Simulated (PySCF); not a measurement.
# C3H8BP: core binding energies at several levels of theory, part 2 of 4

PySCF 2.14.0. Atoms count from 0. The steps go on from the part before.

## (5) X-ray photoelectron lines: PBE0, X2C

What the job is given:

```
{"job": {"kind": "xps", "xc": "PBE0"}, "charge": 0, "multiplicity": 1}
C      2.362775     0.434757     0.333940
C      1.476116    -0.392117     0.258875
C      0.350477    -1.304979     0.164410
B     -0.940365    -0.666466    -0.600180
P     -1.294267     1.117107     0.099546
H      3.177224     1.130862     0.403431
H      0.081747    -1.651395     1.177574
H      0.651163    -2.207919    -0.393928
H     -0.765783    -0.404960    -1.783098
H     -1.995967    -1.252458    -0.402928
H     -2.429744     1.750824    -0.456882
H     -0.305070     2.109520    -0.091728
H     -1.560215     1.286387     1.482085
```

Level: delta-SCF UKS PBE0, pcX-2 on the ionised atom, pcseg-1 elsewhere, spin-free X2C.

Output:

```text
ground state, core basis on atom 0 (C), 145 functions
  cycle   1  E = -485.63777349  |g| = 4.30e-01
  cycle   2  E = -485.64029934  |g| = 4.19e-01
  cycle   3  E = -485.69735944  |g| = 6.69e-02
  cycle   4  E = -485.69780335  |g| = 5.41e-02
  cycle   5  E = -485.69851380  |g| = 9.61e-03
  cycle   6  E = -485.69853612  |g| = 2.15e-03
  cycle   7  E = -485.69853841  |g| = 3.29e-04
  E(ground) = -485.69837118 Eh
hole in C 1s of atom 0
  cycle   1  E = -474.49871894  |g| = 1.51e+00
  cycle   2  E = -473.73295572  |g| = 1.82e+00
  cycle   3  E = -474.93744397  |g| = 5.16e-01
  cycle   4  E = -475.03460536  |g| = 2.55e-01
  cycle   5  E = -475.06766182  |g| = 5.17e-02
  cycle   6  E = -475.06910439  |g| = 2.15e-02
  cycle   7  E = -475.06938593  |g| = 5.39e-03
  cycle   8  E = -475.06946029  |g| = 3.09e-03
  cycle   9  E = -475.06949994  |g| = 1.45e-03
  cycle  10  E = -475.06950415  |g| = 3.58e-04
  E(ion) = -475.06939761 Eh   <S^2> = 0.7887   hole on atom = 1.000   binding energy = 289.229 eV
ground state, core basis on atom 1 (C), 145 functions
  cycle   1  E = -485.69936791  |g| = 6.13e-02
  cycle   2  E = -485.69897075  |g| = 4.55e-02
  cycle   3  E = -485.69899379  |g| = 4.43e-02
  cycle   4  E = -485.69948627  |g| = 2.49e-03
  cycle   5  E = -485.69948840  |g| = 1.68e-04
  E(ground) = -485.69934968 Eh
hole in C 1s of atom 1
  cycle   1  E = -474.48276723  |g| = 1.52e+00
  cycle   2  E = -473.69171143  |g| = 1.88e+00
  cycle   3  E = -474.83068582  |g| = 6.86e-01
  cycle   4  E = -475.00104916  |g| = 2.72e-01
  cycle   5  E = -475.04055068  |g| = 6.13e-02
  cycle   6  E = -475.04289266  |g| = 1.47e-02
  cycle   7  E = -475.04314139  |g| = 6.71e-03
  cycle   8  E = -475.04328747  |g| = 4.32e-03
  cycle   9  E = -475.04339473  |g| = 1.44e-03
  cycle  10  E = -475.04340035  |g| = 3.94e-04
  E(ion) = -475.04330591 Eh   <S^2> = 0.8098   hole on atom = 1.000   binding energy = 289.966 eV
ground state, core basis on atom 2 (C), 145 functions
  cycle   1  E = -485.69476162  |g| = 5.81e-02
  cycle   2  E = -485.69474656  |g| = 1.47e-02
  cycle   3  E = -485.69471457  |g| = 1.85e-02
  cycle   4  E = -485.69479251  |g| = 5.00e-03
  cycle   5  E = -485.69479929  |g| = 2.01e-04
  E(ground) = -485.69456068 Eh
hole in C 1s of atom 2
  cycle   1  E = -474.48272565  |g| = 1.52e+00
  cycle   2  E = -473.98550405  |g| = 1.67e+00
  cycle   3  E = -474.92678249  |g| = 4.88e-01
  cycle   4  E = -474.97361433  |g| = 3.73e-01
  cycle   5  E = -475.04358151  |g| = 3.82e-02
  cycle   6  E = -475.04424551  |g| = 1.03e-02
  cycle   7  E = -475.04431010  |g| = 1.89e-03
  cycle   8  E = -475.04431447  |g| = 9.52e-04
  cycle   9  E = -475.04431530  |g| = 4.36e-04
  E(ion) = -475.04408067 Eh   <S^2> = 0.7623   hole on atom = 1.000   binding energy = 289.814 eV
ground state, core basis on atom 3 (B), 145 functions
  cycle   1  E = -485.68847237  |g| = 4.61e-02
  cycle   2  E = -485.68846200  |g| = 1.58e-02
  cycle   3  E = -485.68844063  |g| = 1.85e-02
  cycle   4  E = -485.68852047  |g| = 5.82e-03
  cycle   5  E = -485.68852922  |g| = 1.81e-04
  E(ground) = -485.68817860 Eh
hole in B 1s of atom 3
  cycle   1  E = -478.13809214  |g| = 1.19e+00
  cycle   2  E = -477.72754498  |g| = 1.34e+00
  cycle   3  E = -478.52739136  |g| = 2.92e-01
  cycle   4  E = -478.54065349  |g| = 2.56e-01
  cycle   5  E = -478.57377546  |g| = 3.91e-02
  cycle   6  E = -478.57456136  |g| = 7.99e-03
  cycle   7  E = -478.57460234  |g| = 2.02e-03
  cycle   8  E = -478.57460758  |g| = 9.14e-04
  cycle   9  E = -478.57460970  |g| = 4.69e-04
  E(ion) = -478.57422662 Eh   <S^2> = 0.7649   hole on atom = 1.000   binding energy = 193.580 eV
ground state, core basis on atom 4 (P), 156 functions
  cycle   1  E = -485.79067648  |g| = 2.42e-01
  cycle   2  E = -485.79075524  |g| = 2.62e-02
  cycle   3  E = -485.79077236  |g| = 1.59e-02
  cycle   4  E = -485.79080888  |g| = 3.36e-03
  cycle   5  E = -485.79081288  |g| = 1.31e-03
  cycle   6  E = -485.79081283  |g| = 2.08e-04
  E(ground) = -485.79082662 Eh
hole in P 1s of atom 4
  cycle   1  E = -405.67014789  |g| = 4.76e+00
  cycle   2  E = -402.90557952  |g| = 2.86e+00
  cycle   3  E = -390.61294274  |g| = 3.24e+00
  cycle   4  E = -406.71887361  |g| = 3.52e-01
  cycle   5  E = -406.71809125  |g| = 3.74e-01
  cycle   6  E = -406.79334215  |g| = 1.35e-01
  cycle   7  E = -406.80188936  |g| = 3.77e-02
  cycle   8  E = -406.80260589  |g| = 9.34e-03
  cycle   9  E = -406.80266312  |g| = 2.91e-03
  cycle  10  E = -406.80266928  |g| = 4.84e-04
  E(ion) = -406.80269146 Eh   <S^2> = 0.7518   hole on atom = 1.000   binding energy = 2149.377 eV
hole in P 2p of atom 4
  cycle   1  E = -480.34472313  |g| = 1.37e+00
  cycle   2  E = -479.29527912  |g| = 1.66e+00
  cycle   3  E = -480.57804370  |g| = 4.42e-01
  cycle   4  E = -480.71194417  |g| = 1.06e-01
  cycle   5  E = -480.71236500  |g| = 1.03e-01
  cycle   6  E = -480.71750257  |g| = 3.44e-02
  cycle   7  E = -480.71811055  |g| = 5.09e-03
  cycle   8  E = -480.71812833  |g| = 1.12e-03
  cycle   9  E = -480.71812926  |g| = 4.92e-04
  E(ion) = -480.71813745 Eh   <S^2> = 0.7526   hole on atom = 1.002   binding energy = 138.035 eV
  2p3/2 = 137.803 eV   2p1/2 = 138.685 eV
```

Wall time 44 s (1 thread of Arm Neoverse V1, shared host); peak memory 0.66 GiB.

Binding energies by hole, beside the orbital energy of the ground state; the difference holds orbital relaxation and, for a density functional, its self-interaction error:

```csv
hole,stands for,environment,ΔSCF (eV; 2p as the shell's mean),−ε (eV),⟨S²⟩
C1s on C0,C0,terminal alkyne carbon,289.23,277.8,0.789
C1s on C1,C1,alkyne carbon,289.97,278.2,0.810
C1s on C2,C2,propargylic sp3 CH2 bonded to B,289.81,278.1,0.762
B1s on B3,B3,"boron bonded to C, P, 2 H",193.58,183.4,0.765
P1s on P4,P4,"phosphorus bonded to B, 3 H",2149.38,2108.0,0.752
P2p on P4,P4,"phosphorus bonded to B, 3 H",138.10,130.5,0.753
```

With the spin-orbit splitting: P4 2p3/2 137.80, 2p1/2 138.69 eV. The table gives each 2p level as the mean over the whole 2p shell (two parts 2p3/2, one part 2p1/2), which differs a little from the single hole in the log.

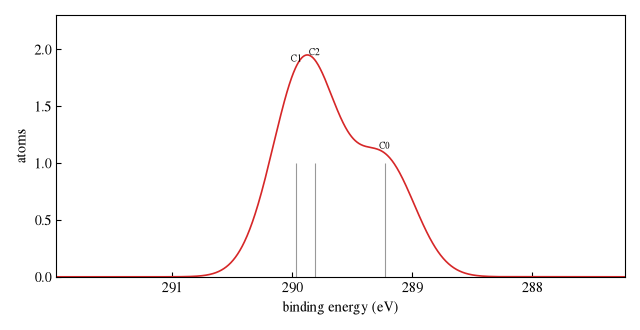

The C1s photoelectron lines, weighted by the number of atoms. Lines are broadened to a width of 0.60 eV (Gaussian).

## (6) X-ray photoelectron lines: PBE, X2C

The job, as its differences from that of step 5:

```diff
@@ -1,2 +1,2 @@
-{"job": {"kind": "xps", "xc": "PBE0"}, "charge": 0, "multiplicity": 1}
+{"job": {"kind": "xps", "xc": "PBE"}, "charge": 0, "multiplicity": 1}
 C      2.362775     0.434757     0.333940
```

Level: delta-SCF UKS PBE, pcX-2 on the ionised atom, pcseg-1 elsewhere, spin-free X2C.

Output:

```text
ground state, core basis on atom 0 (C), 145 functions
  cycle   1  E = -485.54095609  |g| = 5.72e-01
  cycle   2  E = -485.38788777  |g| = 8.68e-01
  cycle   3  E = -485.63845280  |g| = 1.97e-01
  cycle   4  E = -485.64477563  |g| = 1.26e-01
  cycle   5  E = -485.64864721  |g| = 2.47e-02
  cycle   6  E = -485.64879702  |g| = 6.92e-03
  cycle   7  E = -485.64880965  |g| = 1.01e-03
  cycle   8  E = -485.64881010  |g| = 2.28e-04
  E(ground) = -485.64859237 Eh
hole in C 1s of atom 0
  cycle   1  E = -474.46324956  |g| = 1.52e+00
  cycle   2  E = -471.38365501  |g| = 2.62e+00
  cycle   3  E = -474.70996423  |g| = 7.01e-01
  cycle   4  E = -474.84903739  |g| = 6.21e-01
  cycle   5  E = -474.99420854  |g| = 2.86e-01
  cycle   6  E = -475.03230082  |g| = 7.00e-02
  cycle   7  E = -475.03525766  |g| = 1.14e-02
  cycle   8  E = -475.03531309  |g| = 6.31e-03
  cycle   9  E = -475.03533841  |g| = 1.41e-03
  cycle  10  E = -475.03533996  |g| = 6.52e-04
  cycle  11  E = -475.03534127  |g| = 2.95e-04
  E(ion) = -475.03519447 Eh   <S^2> = 0.7747   hole on atom = 1.000   binding energy = 288.805 eV
ground state, core basis on atom 1 (C), 145 functions
  cycle   1  E = -485.64926294  |g| = 7.66e-02
  cycle   2  E = -485.64779975  |g| = 8.06e-02
  cycle   3  E = -485.64757594  |g| = 8.53e-02
  cycle   4  E = -485.64941613  |g| = 1.09e-02
  cycle   5  E = -485.64945240  |g| = 7.02e-04
  cycle   6  E = -485.64945216  |g| = 2.81e-04
  E(ground) = -485.64926887 Eh
hole in C 1s of atom 1
  cycle   1  E = -474.44847406  |g| = 1.53e+00
  cycle   2  E = -472.40130556  |g| = 2.43e+00
  cycle   3  E = -474.87647188  |g| = 4.49e-01
  cycle   4  E = -474.89245840  |g| = 4.10e-01
  cycle   5  E = -474.96793689  |g| = 2.85e-01
  cycle   6  E = -475.00782490  |g| = 6.63e-02
  cycle   7  E = -475.01012077  |g| = 1.25e-02
  cycle   8  E = -475.01022793  |g| = 4.71e-03
  cycle   9  E = -475.01024842  |g| = 2.42e-03
  cycle  10  E = -475.01025640  |g| = 9.81e-04
  cycle  11  E = -475.01025873  |g| = 2.97e-04
  E(ion) = -475.01012822 Eh   <S^2> = 0.7825   hole on atom = 1.000   binding energy = 289.506 eV
ground state, core basis on atom 2 (C), 145 functions
  cycle   1  E = -485.64487913  |g| = 7.24e-02
  cycle   2  E = -485.64480188  |g| = 2.28e-02
  cycle   3  E = -485.64457803  |g| = 3.73e-02
  cycle   4  E = -485.64487505  |g| = 1.41e-02
  cycle   5  E = -485.64492659  |g| = 6.94e-04
  cycle   6  E = -485.64492600  |g| = 2.11e-04
  E(ground) = -485.64462918 Eh
hole in C 1s of atom 2
  cycle   1  E = -474.44363325  |g| = 1.53e+00
  cycle   2  E = -473.21975361  |g| = 2.14e+00
  cycle   3  E = -474.68577566  |g| = 7.84e-01
  cycle   4  E = -474.78964907  |g| = 6.39e-01
  cycle   5  E = -475.00331224  |g| = 8.78e-02
  cycle   6  E = -475.00661518  |g| = 3.12e-02
  cycle   7  E = -475.00718840  |g| = 4.24e-03
  cycle   8  E = -475.00719683  |g| = 1.94e-03
  cycle   9  E = -475.00719906  |g| = 4.41e-04
  E(ion) = -475.00690205 Eh   <S^2> = 0.7601   hole on atom = 1.000   binding energy = 289.467 eV
ground state, core basis on atom 3 (B), 145 functions
  cycle   1  E = -485.63869024  |g| = 5.65e-02
  cycle   2  E = -485.63863389  |g| = 2.01e-02
  cycle   3  E = -485.63847211  |g| = 3.17e-02
  cycle   4  E = -485.63869636  |g| = 1.33e-02
  cycle   5  E = -485.63874456  |g| = 5.63e-04
  cycle   6  E = -485.63874449  |g| = 1.59e-04
  E(ground) = -485.63829776 Eh
hole in B 1s of atom 3
  cycle   1  E = -478.09588185  |g| = 1.19e+00
  cycle   2  E = -476.23598330  |g| = 2.10e+00
  cycle   3  E = -478.39900165  |g| = 4.73e-01
  cycle   4  E = -478.39381910  |g| = 5.00e-01
  cycle   5  E = -478.50133597  |g| = 2.50e-01
  cycle   6  E = -478.53480432  |g| = 3.65e-02
  cycle   7  E = -478.53554999  |g| = 6.00e-03
  cycle   8  E = -478.53556863  |g| = 2.51e-03
  cycle   9  E = -478.53557130  |g| = 7.31e-04
  cycle  10  E = -478.53557230  |g| = 1.89e-04
  E(ion) = -478.53507832 Eh   <S^2> = 0.7630   hole on atom = 1.000   binding energy = 193.288 eV
ground state, core basis on atom 4 (P), 156 functions
  cycle   1  E = -485.74177285  |g| = 3.10e-01
  cycle   2  E = -485.74183280  |g| = 4.36e-02
  cycle   3  E = -485.74179162  |g| = 3.42e-02
  cycle   4  E = -485.74198700  |g| = 7.54e-03
  cycle   5  E = -485.74200391  |g| = 1.53e-03
  cycle   6  E = -485.74200577  |g| = 7.23e-04
  cycle   7  E = -485.74200363  |g| = 2.78e-04
  E(ground) = -485.74202144 Eh
hole in P 1s of atom 4
  cycle   1  E = -405.66124536  |g| = 4.79e+00
  cycle   2  E = -400.98991916  |g| = 3.23e+00
  cycle   3  E = -380.53099604  |g| = 4.22e+00
  cycle   4  E = -406.45190655  |g| = 7.26e-01
  cycle   5  E = -406.69168512  |g| = 4.43e-01
  cycle   6  E = -406.75454137  |g| = 2.95e-01
  cycle   7  E = -406.78306119  |g| = 1.90e-01
  cycle   8  E = -406.80291721  |g| = 3.25e-02
  cycle   9  E = -406.80367050  |g| = 1.22e-02
  cycle  10  E = -406.80375505  |g| = 2.15e-03
  cycle  11  E = -406.80375797  |g| = 8.58e-04
  cycle  12  E = -406.80375780  |g| = 1.64e-04
  E(ion) = -406.80378690 Eh   <S^2> = 0.7514   hole on atom = 1.000   binding energy = 2148.019 eV
hole in P 2p of atom 4
  cycle   1  E = -480.30937489  |g| = 1.38e+00
  cycle   2  E = -475.62527023  |g| = 2.42e+00
  cycle   3  E = -478.06925374  |g| = 2.00e+00
  cycle   4  E = -480.51980271  |g| = 4.51e-01
  cycle   5  E = -480.58006413  |g| = 3.89e-01
  cycle   6  E = -480.66097726  |g| = 2.21e-01
  cycle   7  E = -480.67533927  |g| = 1.45e-01
  cycle   8  E = -480.68653416  |g| = 2.14e-02
  cycle   9  E = -480.68682054  |g| = 6.37e-03
  cycle  10  E = -480.68684392  |g| = 1.20e-03
  cycle  11  E = -480.68684442  |g| = 4.95e-04
  E(ion) = -480.68685299 Eh   <S^2> = 0.7516   hole on atom = 1.002   binding energy = 137.558 eV
  2p3/2 = 137.332 eV   2p1/2 = 138.224 eV
```

Wall time 25 s (1 thread of Arm Neoverse V1, shared host); peak memory 0.51 GiB.

Binding energies by hole, beside the orbital energy of the ground state; the difference holds orbital relaxation and, for a density functional, its self-interaction error:

```
     hole  stands for                      environment  ΔSCF (eV; 2p as the shell's mean)  −ε (eV)   ⟨S²⟩
C1s on C0          C0           terminal alkyne carbon                             288.81    268.5  0.775
C1s on C1          C1                    alkyne carbon                             289.51    268.9  0.783
C1s on C2          C2  propargylic sp3 CH2 bonded to B                             289.47    268.9  0.760
B1s on B3          B3        boron bonded to C, P, 2 H                             193.29    175.9  0.763
P1s on P4          P4      phosphorus bonded to B, 3 H                            2148.02   2083.0  0.751
P2p on P4          P4      phosphorus bonded to B, 3 H                             137.63    124.4  0.752
```

With the spin-orbit splitting: P4 2p3/2 137.33, 2p1/2 138.22 eV. The table gives each 2p level as the mean over the whole 2p shell (two parts 2p3/2, one part 2p1/2), which differs a little from the single hole in the log.

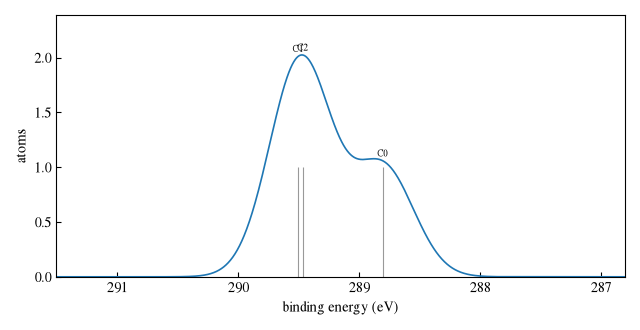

The C1s photoelectron lines, weighted by the number of atoms. Lines are broadened to a width of 0.60 eV (Gaussian).

## (7) Core-electron binding energies: HF, X2C

The job, as its differences from that of step 6:

```diff
@@ -1,2 +1,2 @@
-{"job": {"kind": "xps", "xc": "PBE"}, "charge": 0, "multiplicity": 1}
+{"job": {"kind": "xps", "xc": "HF"}, "charge": 0, "multiplicity": 1}
 C      2.362775     0.434757     0.333940
```

With the program's defaults for keys left out, this is: delta-SCF UKS HF, pcX-2 on the ionised atom, pcseg-1 elsewhere, spin-free X2C.

Output:

```text
ground state, core basis on atom 0 (C), 145 functions
  cycle   1  E = -484.26712033  |g| = 4.12e-01
  cycle   2  E = -484.33542976  |g| = 1.21e-01
  cycle   3  E = -484.34092904  |g| = 5.62e-02
  cycle   4  E = -484.34187718  |g| = 1.97e-02
  cycle   5  E = -484.34198725  |g| = 3.10e-03
  cycle   6  E = -484.34199356  |g| = 8.38e-04
  cycle   7  E = -484.34199413  |g| = 3.13e-04
  E(ground) = -484.34199413 Eh
hole in C 1s of atom 0
  cycle   1  E = -473.12725998  |g| = 1.49e+00
  cycle   2  E = -473.39278464  |g| = 9.33e-01
  cycle   3  E = -473.68069537  |g| = 1.90e-01
  cycle   4  E = -473.69642098  |g| = 5.27e-02
  cycle   5  E = -473.69847333  |g| = 2.50e-02
  cycle   6  E = -473.70037590  |g| = 2.08e-02
  cycle   7  E = -473.70324172  |g| = 1.58e-02
  cycle   8  E = -473.70521867  |g| = 8.46e-03
  cycle   9  E = -473.70550557  |g| = 1.86e-03
  cycle  10  E = -473.70550755  |g| = 1.30e-03
  cycle  11  E = -473.70551144  |g| = 4.68e-04
  E(ion) = -473.70551144 Eh   <S^2> = 1.0427   hole on atom = 1.000   binding energy = 289.433 eV
ground state, core basis on atom 1 (C), 145 functions
  cycle   1  E = -484.34346086  |g| = 2.68e-02
  cycle   2  E = -484.34353001  |g| = 8.78e-03
  cycle   3  E = -484.34354343  |g| = 5.37e-03
  cycle   4  E = -484.34355030  |g| = 3.48e-04
  E(ground) = -484.34355030 Eh
hole in C 1s of atom 1
  cycle   1  E = -473.11097808  |g| = 1.50e+00
  cycle   2  E = -473.30628060  |g| = 1.01e+00
  cycle   3  E = -473.64676220  |g| = 2.32e-01
  cycle   4  E = -473.66967344  |g| = 5.57e-02
  cycle   5  E = -473.67220645  |g| = 2.91e-02
  cycle   6  E = -473.67429585  |g| = 2.75e-02
  cycle   7  E = -473.67759509  |g| = 2.60e-02
  cycle   8  E = -473.68647900  |g| = 1.69e-02
  cycle   9  E = -473.68789469  |g| = 3.12e-03
  cycle  10  E = -473.68791405  |g| = 1.33e-03
  cycle  11  E = -473.68791155  |g| = 1.14e-03
  cycle  12  E = -473.68790753  |g| = 1.42e-03
  cycle  13  E = -473.68791750  |g| = 2.27e-04
  E(ion) = -473.68791750 Eh   <S^2> = 1.3106   hole on atom = 1.000   binding energy = 289.955 eV
ground state, core basis on atom 2 (C), 145 functions
  cycle   1  E = -484.33827435  |g| = 2.52e-02
  cycle   2  E = -484.33833722  |g| = 4.25e-03
  cycle   3  E = -484.33834173  |g| = 2.14e-03
  cycle   4  E = -484.33834281  |g| = 4.36e-04
  E(ground) = -484.33834281 Eh
hole in C 1s of atom 2
  cycle   1  E = -473.12052981  |g| = 1.50e+00
  cycle   2  E = -473.45677974  |g| = 7.88e-01
  cycle   3  E = -473.66891729  |g| = 1.47e-01
  cycle   4  E = -473.67750055  |g| = 5.62e-02
  cycle   5  E = -473.67917960  |g| = 1.66e-02
  cycle   6  E = -473.67958573  |g| = 9.50e-03
  cycle   7  E = -473.67980664  |g| = 4.11e-03
  cycle   8  E = -473.67985720  |g| = 2.35e-03
  cycle   9  E = -473.67987725  |g| = 2.10e-03
  cycle  10  E = -473.67990395  |g| = 1.92e-03
  cycle  11  E = -473.67996757  |g| = 1.48e-03
  cycle  12  E = -473.68003337  |g| = 6.72e-04
  cycle  13  E = -473.68004039  |g| = 3.49e-04
  E(ion) = -473.68004039 Eh   <S^2> = 0.8040   hole on atom = 1.000   binding energy = 290.027 eV
ground state, core basis on atom 3 (B), 145 functions
  cycle   1  E = -484.33197114  |g| = 2.38e-02
  cycle   2  E = -484.33205055  |g| = 5.23e-03
  cycle   3  E = -484.33205641  |g| = 3.17e-03
  cycle   4  E = -484.33205902  |g| = 5.94e-04
  cycle   5  E = -484.33205915  |g| = 1.63e-04
  E(ground) = -484.33205915 Eh
hole in B 1s of atom 3
  cycle   1  E = -476.78180368  |g| = 1.17e+00
  cycle   2  E = -477.08020420  |g| = 5.37e-01
  cycle   3  E = -477.20673776  |g| = 9.97e-02
  cycle   4  E = -477.21185981  |g| = 2.93e-02
  cycle   5  E = -477.21244156  |g| = 1.47e-02
  cycle   6  E = -477.21280626  |g| = 8.85e-03
  cycle   7  E = -477.21306645  |g| = 3.63e-03
  cycle   8  E = -477.21311246  |g| = 1.48e-03
  cycle   9  E = -477.21311921  |g| = 1.06e-03
  cycle  10  E = -477.21312370  |g| = 9.26e-04
  cycle  11  E = -477.21312966  |g| = 7.99e-04
  cycle  12  E = -477.21313734  |g| = 6.40e-04
  cycle  13  E = -477.21314455  |g| = 4.45e-04
  E(ion) = -477.21314455 Eh   <S^2> = 0.7916   hole on atom = 1.000   binding energy = 193.716 eV
ground state, core basis on atom 4 (P), 156 functions
  cycle   1  E = -484.43522385  |g| = 8.41e-02
  cycle   2  E = -484.43541218  |g| = 7.40e-03
  cycle   3  E = -484.43542279  |g| = 1.85e-03
  cycle   4  E = -484.43542411  |g| = 6.69e-04
  cycle   5  E = -484.43542438  |g| = 2.29e-04
  E(ground) = -484.43542438 Eh
hole in P 1s of atom 4
  cycle   1  E = -404.21001839  |g| = 4.68e+00
  cycle   2  E = -405.18700157  |g| = 1.07e+00
  cycle   3  E = -405.31040504  |g| = 1.10e-01
  cycle   4  E = -405.31421449  |g| = 2.38e-02
  cycle   5  E = -405.31450125  |g| = 8.48e-03
  cycle   6  E = -405.31455838  |g| = 4.18e-03
  cycle   7  E = -405.31458268  |g| = 1.97e-03
  cycle   8  E = -405.31459251  |g| = 1.04e-03
  cycle   9  E = -405.31459579  |g| = 4.33e-04
  E(ion) = -405.31459579 Eh   <S^2> = 0.7548   hole on atom = 1.000   binding energy = 2152.987 eV
hole in P 2p of atom 4
  cycle   1  E = -478.99431805  |g| = 1.34e+00
  cycle   2  E = -479.31005773  |g| = 4.71e-01
  cycle   3  E = -479.35660928  |g| = 3.40e-02
  cycle   4  E = -479.35728325  |g| = 1.56e-02
  cycle   5  E = -479.35744489  |g| = 7.18e-03
  cycle   6  E = -479.35749922  |g| = 3.69e-03
  cycle   7  E = -479.35752368  |g| = 1.74e-03
  cycle   8  E = -479.35753145  |g| = 8.73e-04
  cycle   9  E = -479.35753368  |g| = 2.99e-04
  E(ion) = -479.35753368 Eh   <S^2> = 0.7591   hole on atom = 1.002   binding energy = 138.176 eV
  2p3/2 = 137.911 eV   2p1/2 = 138.764 eV
```

Run time: 28 s. Hardware: 1 thread of Arm Neoverse V1, shared host; peak memory 0.59 GiB.

Binding energies by hole, beside the orbital energy of the ground state; the difference holds orbital relaxation and, for a density functional, its self-interaction error:

| hole | stands for | environment | ΔSCF (eV; 2p as the shell's mean) | −ε (eV) | ⟨S²⟩ |
| --- | --- | --- | --- | --- | --- |
| C1s on C0 | C0 | terminal alkyne carbon | 289.43 (doubtful) | 305.2 | 1.043 |
| C1s on C1 | C1 | alkyne carbon | 289.95 (doubtful) | 305.7 | 1.311 |
| C1s on C2 | C2 | propargylic sp3 CH2 bonded to B | 290.03 | 305.3 | 0.804 |
| B1s on B3 | B3 | boron bonded to C, P, 2 H | 193.72 | 205.5 | 0.792 |
| P1s on P4 | P4 | phosphorus bonded to B, 3 H | 2152.99 | 2183.0 | 0.755 |
| P2p on P4 | P4 | phosphorus bonded to B, 3 H | 138.20 | 148.1 | 0.759 |

Doubtful: the ion did not converge, its hole moved, or its ⟨S²⟩ is well above 0.75.

With the spin-orbit splitting: P4 2p3/2 137.91, 2p1/2 138.76 eV. The table gives each 2p level as the mean over the whole 2p shell (two parts 2p3/2, one part 2p1/2), which differs a little from the single hole in the log.

(Part 2 of 4 ends here.)
